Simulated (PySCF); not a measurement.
# BGeH3O2 (SMILES [OH][GeH]1[BH][O]1) at MP2/aug-cc-pVDZ (max memory mb 40)

Aim: the vertical ionisation energy of BGeH3O2 at MP2/aug-cc-pVDZ (max memory mb 40), from 2 runs. 

Program for the calculation: PySCF 2.14.0.

### 1 The structure to begin with

The species is BGeH3O2 (7 atoms), meant as a singlet with charge 0. SMILES: `[OH][GeH]1[BH][O]1`. The shape is that of a PBE0-D4/def2-TZVP optimisation. This is one conformer, not always the lowest.

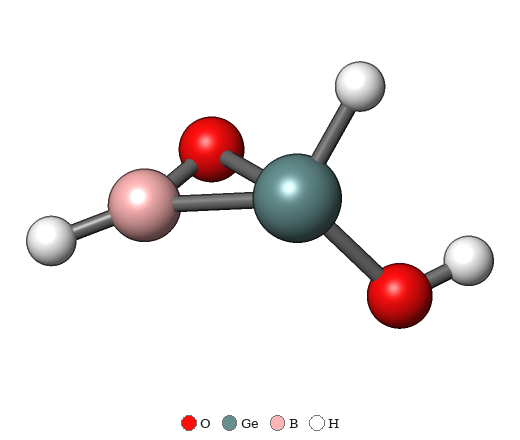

Viewed from a chosen angle; oxygen red, germanium teal, boron pink, hydrogen white.

### 2 The energy at MP2/aug-cc-pVDZ (max memory mb 40)

The input, input.py:

```python
from pyscf import gto, mp

mol = gto.M(
    atom='''
O     -1.032900     0.637400    -1.356400
Ge     0.139800     0.694900    -0.026600
B      1.175000    -1.036700     0.324400
O      0.025200    -1.156100     0.875300
H     -1.920500     0.890000    -1.089800
H     -0.518100     1.520500     1.103400
H      2.192600    -1.618000     0.124000
''',
    verbose=3,
    basis='aug-cc-pvdz',
    max_memory=40,
    charge=0,
)

mf = mol.RHF()
mf.max_cycle = 60
mf.direct_scf_tol = 1e-10
mf.conv_tol = 1e-08
mf.kernel()

pt = mp.MP2(mf, frozen=12).run()
etot = pt.e_tot
print('E(%s) = %.9f' % ('MP2', etot))
```

Launch:

```bash
$ OMP_NUM_THREADS=1 python input.py
```

What it wrote:

```text
converged SCF energy = -2251.54021015639

E(RMP2) = -2252.15059822764  E_corr = -0.610388071256777
E(SCS-RMP2) = -2252.13469724618  E_corr = -0.59448708979144
E(MP2) = -2252.150598228
```

Run time: 43 s. Hardware: 1 thread of Arm Neoverse V1, shared host; peak memory 0.41 GiB.

### 3 The doublet cation, same level

The input, job.py:

```python
from pyscf import gto, mp

mol = gto.M(
    atom='''
O     -1.951898     1.204511    -2.563225
Ge     0.264184     1.313171    -0.050267
B      2.220428    -1.959079     0.613027
O      0.047621    -2.184712     1.654077
H     -3.629219     1.681856    -2.059424
H     -0.979067     2.873329     2.085124
H      4.143414    -3.057577     0.234326
''',
    unit='bohr',
    spin=1,
    basis='aug-cc-pvdz',
    charge=1,
    max_memory=40,
    verbose=3,
)

mf = mol.UHF()
mf.direct_scf_tol = 1e-08
mf.max_cycle = 60
mf.conv_tol = 1e-08
mf.kernel()

pt = mp.MP2(mf, frozen=12).run()
e_tot = pt.e_tot
print('E(%s) = %.9f' % ('MP2', e_tot))
```

Launch:

```bash
$ OMP_NUM_THREADS=1 python job.py
```

What it wrote:

```text
converged SCF energy = -2251.23221837962  <S^2> = 0.81269674  2S+1 = 2.0617437
E(UMP2) = -2251.79811746988  E_corr = -0.565899090265792
E(SCS-UMP2) = -2251.78301676553  E_corr = -0.550798385914361
E(MP2) = -2251.798117470
```

Wall time 60 s (1 thread of Arm Neoverse V1, shared host); peak memory 0.45 GiB.

### 4 Results

Level: MP2/aug-cc-pVDZ (max memory mb 40), 12 core orbitals frozen.

| quantity | value |
| --- | --- |
| singlet BGeH3O2: total energy | -2252.15060 Eh |
| singlet BGeH3O2: dipole moment (Hartree–Fock density) | 1.96 D |
| singlet BGeH3O2: HOMO energy (Hartree–Fock orbitals) | -9.62 eV |
| singlet BGeH3O2: LUMO energy (Hartree–Fock orbitals) | 0.88 eV |
| singlet BGeH3O2: HOMO–LUMO gap (Hartree–Fock orbitals) | 10.50 eV |
| singlet BGeH3O2: correlation energy (12 core orbitals frozen) | -610.4 mEh |
| doublet cation: total energy | -2251.79812 Eh |
| doublet cation: HOMO energy (Hartree–Fock orbitals) (highest over α and β) | -17.93 eV |
| doublet cation: LUMO energy (Hartree–Fock orbitals) (lowest over α and β) | -7.22 eV |
| doublet cation: correlation energy (12 core orbitals frozen) | -565.9 mEh |
| doublet cation: ⟨S²⟩ of the reference determinant | 0.813 |
| vertical ionisation energy (to the doublet cation) | 9.591 eV |

What this shows: The vertical ionisation energy comes to 9.59 eV (925 kJ/mol).
